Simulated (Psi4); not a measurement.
# SnH4S (Sn(SH)H3) at HF/3-21G

Aim: the energy change on altering one bond length of SnH4S (Sn(SH)H3) at HF/3-21G, from 2 runs. 

The results are computed with Psi4 1.11.

3 further runs of the same task are left out: 3 set aside as unsound or not needed.

## 1. The molecule

SnH4S: 6 atoms, total charge 0, spin state singlet. As SMILES, `[H][Sn]([H])([H])[SH]`. The shape comes from GFN2-xTB, which is rough for such elements, and wasn't checked as a minimum.

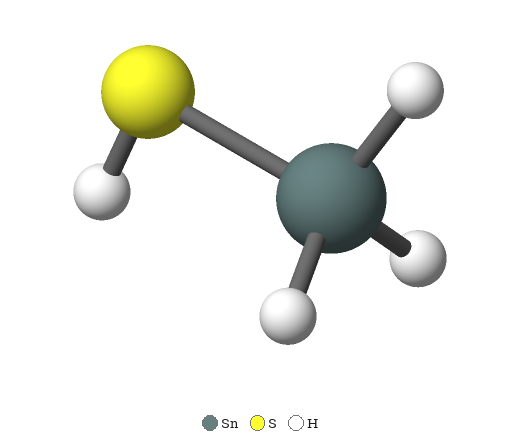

Viewed from a chosen angle; tin teal, sulfur yellow, hydrogen white.

## 2. Energy and gradient at HF/3-21G

h4ssn.xyz reads:

```xyz
6
H4SSn
Sn     0.200320    -0.012540    -0.547580
S      0.253630     0.008640     1.840730
H     -1.059420     0.065470     1.998090
H      1.781600    -0.013620    -1.062170
H     -0.593590     1.340570    -1.129870
H     -0.582540    -1.388520    -1.099190
```

calc.py reads:

```python
import psi4

psi4.set_memory(1600000000)
psi4.set_num_threads(1)
psi4.core.set_output_file('run.log', False)

with open('h4ssn.xyz') as f:
    atoms = ''.join(f.readlines()[2:])
m = psi4.geometry('0 1\n' + atoms + 'symmetry c1')

psi4.set_options({
    'basis': '3-21G',
    'puream': True,
    'e_convergence': 1e-09,
    'd_convergence': 1e-08,
    'scf_type': 'pk',
})

e, wfn = psi4.gradient("scf", return_wfn=True)
psi4.oeprop(wfn, "DIPOLE", "MULLIKEN_CHARGES", "LOWDIN_CHARGES", title="SCF")
print('gradient / Eh bohr^-1')
print(e.np.round(6))
print(f'energy = {wfn.energy():.10f} Eh')
```

Launch:

```sh
python calc.py
```

run.log:

```text
gradient() will perform analytic gradient computation.

   => Loading Basis Set <=

    Name: 3-21G
    Role: ORBITAL
    Keyword: BASIS

         ---------------------------------------------------------
                                   SCF
                              RHF Reference
                        1 Threads,   1525 MiB Core
         ---------------------------------------------------------

  ==> Geometry <==

    Molecular point group: c1
    Full point group: C1

    Geometry (in Angstrom), charge = 0, multiplicity = 1:

       Center              X                  Y                   Z               Mass
    ------------   -----------------  -----------------  -----------------  -----------------
         SN          -0.002818237288    -0.004692914275    -0.495578293420   119.902201630000
         S            0.050491762712     0.016487085725     1.892731706580    31.972071174400
         H           -1.262558237288     0.073317085725     2.050091706580     1.007825032230
         H            1.578461762712    -0.005772914275    -1.010168293420     1.007825032230
         H           -0.796728237288     1.348417085725    -1.077868293420     1.007825032230
         H           -0.785678237288    -1.380672914275    -1.047188293420     1.007825032230

  Running in c1 symmetry.

  Rotational constants: A =      1.82933  B =      0.10855  C =      0.10737 [cm^-1]
  Rotational constants: A =  54842.07156  B =   3254.28120  C =   3218.88490 [MHz]
  Nuclear repulsion =  249.051686636436472

  Charge       = 0
  Multiplicity = 1
  Electrons    = 70
  Nalpha       = 35
  Nbeta        = 35

  ==> Algorithm <==

  SCF Algorithm Type is PK.
  DIIS enabled.
  MOM disabled.
  Fractional occupation disabled.
  Guess Type is SAD.
  Energy threshold   = 1.00e-09
  Density threshold  = 1.00e-08
  Integral threshold = 1.00e-12

  ==> Primary Basis <==

  Basis Set: 3-21G
    Blend: 3-21G
    Number of shells: 28
    Number of basis functions: 52
    Number of Cartesian functions: 54
    Spherical Harmonics?: true
    Max angular momentum: 2

  ==> Integral Setup <==

  Using in-core PK algorithm.
   Calculation information:
      Number of atoms:                   6
      Number of AO shells:              28
      Number of primitives:             60
      Number of atomic orbitals:        54
      Number of basis functions:        52

      Integral cutoff                 1.00e-12
      Number of threads:                 1

  Performing in-core PK
  Using 1900262 doubles for integral storage.
  We computed 70362 shell quartets total.
  Whereas there are 82621 unique shell quartets.

  ==> DiskJK: Disk-Based J/K Matrices <==

    J tasked:                  Yes
    K tasked:                  Yes
    wK tasked:                  No
    Memory [MiB]:             1144
    Schwarz Cutoff:          1E-12

  Minimum eigenvalue in the overlap matrix is 3.1991443257E-02.
  Reciprocal condition number of the overlap matrix is 9.1599330455E-03.
    Using symmetric orthogonalization.

  ==> Pre-Iterations <==

  SCF Guess: Superposition of Atomic Densities via on-the-fly atomic UHF (no occupation information).

   -------------------------
    Irrep   Nso     Nmo
   -------------------------
     A         52      52
   -------------------------
    Total      52      52
   -------------------------

  ==> Iterations <==

                        Total Energy        Delta E     RMS |[F,P]|

   @RHF iter SAD: -6390.79909183459222   -6.39080e+03   0.00000e+00
   @RHF iter   1: -6393.89838718621013   -3.09930e+00   1.07450e-02 ADIIS/DIIS
   @RHF iter   2: -6394.14118419538863   -2.42797e-01   1.40340e-03 ADIIS/DIIS
   @RHF iter   3: -6394.14545297564291   -4.26878e-03   2.54017e-04 ADIIS/DIIS
   @RHF iter   4: -6394.14577361657211   -3.20641e-04   5.82689e-05 DIIS
   @RHF iter   5: -6394.14578854178126   -1.49252e-05   1.85403e-05 DIIS
   @RHF iter   6: -6394.14579024859358   -1.70681e-06   4.61587e-06 DIIS
   @RHF iter   7: -6394.14579037069961   -1.22106e-07   6.41753e-07 DIIS
   @RHF iter   8: -6394.14579037299336   -2.29375e-09   7.96235e-08 DIIS
   @RHF iter   9: -6394.14579037302337   -3.00133e-11   1.43673e-08 DIIS
   @RHF iter  10: -6394.14579037303520   -1.18234e-11   2.29988e-09 DIIS
  Energy and wave function converged.

  ==> Post-Iterations <==

    Orbital Energies [Eh]
    ---------------------

    Doubly Occupied:

       1A   -1034.896021     2A   -156.242105     3A   -145.387445
       4A   -145.387114     5A   -145.387097     6A    -91.302766
       7A    -31.553630     8A    -26.929285     9A    -26.928065
      10A    -26.927985    11A    -19.095234    12A    -19.094624
      13A    -19.094618    14A    -19.093513    15A    -19.093479
      16A     -8.903738    17A     -6.578673    18A     -6.576557
      19A     -6.573677    20A     -5.570509    21A     -3.956143
      22A     -3.953226    23A     -3.952663    24A     -1.444151
      25A     -1.441867    26A     -1.441169    27A     -1.435806
      28A     -1.435462    29A     -0.972644    30A     -0.677098
      31A     -0.541392    32A     -0.476838    33A     -0.467073
      34A     -0.419687    35A     -0.377112

    Virtual:

      36A      0.088124    37A      0.157309    38A      0.167659
      39A      0.194141    40A      0.213487    41A      0.305405
      42A      0.354012    43A      0.355299    44A      0.400526
      45A      0.692364    46A      0.733530    47A      0.752430
      48A      0.881707    49A      1.199614    50A      1.324196
      51A      1.335277    52A      1.370385

    Final Occupation by Irrep:
              A
    DOCC [    35 ]
    NA   [    35 ]
    NB   [    35 ]

  @RHF Final Energy: -6394.14579037303520

   => Energetics <=

    Nuclear Repulsion Energy =            249.0516866364364716
    One-Electron Energy =               -9319.1780211432978831
    Two-Electron Energy =                2675.9805441338266974
    Total Energy =                      -6394.1457903730351973

Computation Completed

Properties will be evaluated at   0.000000,   0.000000,   0.000000 [a0]

Properties computed using the SCF density matrix

 Multipole Moments:

 ------------------------------------------------------------------------------------
     Multipole            Electronic (a.u.)      Nuclear  (a.u.)        Total (a.u.)
 ------------------------------------------------------------------------------------

 L = 1.  Multiply by 2.5417464519 to convert [e a0] to [Debye]
 Dipole X            :          0.6298057           -1.1329789           -0.5031732
 Dipole Y            :         -0.1022333            0.1217664            0.0195331
 Dipole Z            :         -9.2665602            8.3519459           -0.9146143
 Magnitude           :                                                    1.0440709

 ------------------------------------------------------------------------------------

	total time  =          1 seconds =       0.02 minutes

         ------------------------------------------------------------
                                   SCF GRAD
         ------------------------------------------------------------

  ==> Geometry <==

    Molecular point group: c1
    Full point group: C1

    Geometry (in Angstrom), charge = 0, multiplicity = 1:

       Center              X                  Y                   Z               Mass
    ------------   -----------------  -----------------  -----------------  -----------------
         SN          -0.002818237288    -0.004692914275    -0.495578293420   119.902201630000
         S            0.050491762712     0.016487085725     1.892731706580    31.972071174400
         H           -1.262558237288     0.073317085725     2.050091706580     1.007825032230
         H            1.578461762712    -0.005772914275    -1.010168293420     1.007825032230
         H           -0.796728237288     1.348417085725    -1.077868293420     1.007825032230
         H           -0.785678237288    -1.380672914275    -1.047188293420     1.007825032230

  Nuclear repulsion =  249.051686636436472

  ==> Basis Set <==

  Basis Set: 3-21G
    Blend: 3-21G
    Number of shells: 28
    Number of basis functions: 52
    Number of Cartesian functions: 54
    Spherical Harmonics?: true
    Max angular momentum: 2

  ==> DirectJKGrad: Integral-Direct SCF Gradients <==

    Gradient:                    1
    J tasked:                  Yes
    K tasked:                  Yes
    wK tasked:                  No
    Integrals threads:           1
    Schwarz Cutoff:          1E-12

  -Total Gradient:
     Atom            X                  Y                   Z
    ------   -----------------  -----------------  -----------------
       1       -0.001169847557     0.001443807516     0.016524537024
       2       -0.011697893563    -0.000015305041    -0.022945214173
       3        0.014942186158    -0.000636808555    -0.008648463394
       4       -0.021665931829    -0.000027847793     0.005208790652
       5        0.010095833011    -0.016368918049     0.005135094149
       6        0.009495653779     0.015605071914     0.004725255307

	total time  =          1 seconds =       0.02 minutes

Properties will be evaluated at   0.000000,   0.000000,   0.000000 [a0]

Properties computed using the SCF density matrix

 Multipole Moments:

 ------------------------------------------------------------------------------------
     Multipole            Electronic (a.u.)      Nuclear  (a.u.)        Total (a.u.)
 ------------------------------------------------------------------------------------

 L = 1.  Multiply by 2.5417464519 to convert [e a0] to [Debye]
 Dipole X            :          0.6298057           -1.1329789           -0.5031732
 Dipole Y            :         -0.1022333            0.1217664            0.0195331
 Dipole Z            :         -9.2665602            8.3519459           -0.9146143
 Magnitude           :                                                    1.0440709

 ------------------------------------------------------------------------------------
  Mulliken Charges: (a.u.)
   Center  Symbol    Alpha    Beta     Spin     Total
       1    SN    24.44601 24.44601  0.00000  1.10798
       2     S     8.26476  8.26476  0.00000 -0.52952
       3     H     0.46509  0.46509  0.00000  0.06981
       4     H     0.60435  0.60435  0.00000 -0.20870
       5     H     0.60989  0.60989  0.00000 -0.21978
       6     H     0.60990  0.60990  0.00000 -0.21981

   Total alpha = 35.00000, Total beta = 35.00000, Total charge = -0.00000

  Lowdin Charges: (a.u.)
   Center  Symbol    Alpha    Beta     Spin     Total
       1    SN    24.63115 24.63115  0.00000  0.73769
       2     S     8.17923  8.17923  0.00000 -0.35846
       3     H     0.46762  0.46762  0.00000  0.06475
       4     H     0.56997  0.56997  0.00000 -0.13994
       5     H     0.57584  0.57584  0.00000 -0.15169
       6     H     0.57618  0.57618  0.00000 -0.15236

  Total alpha = 35.00000, Total beta = 35.00000, Total charge = -0.00000
```

Standard output:

```text
gradient / Eh bohr^-1
[[-1.1700e-03  1.4440e-03  1.6525e-02]
 [-1.1698e-02 -1.5000e-05 -2.2945e-02]
 [ 1.4942e-02 -6.3700e-04 -8.6480e-03]
 [-2.1666e-02 -2.8000e-05  5.2090e-03]
 [ 1.0096e-02 -1.6369e-02  5.1350e-03]
 [ 9.4960e-03  1.5605e-02  4.7250e-03]]
energy = -6394.1457903730 Eh
```

It took 2.7 s on 1 thread of Intel Xeon 6975P-C (Granite Rapids), shared host; peak memory 0.2 GiB.

(Continued in part 2 of 2.)
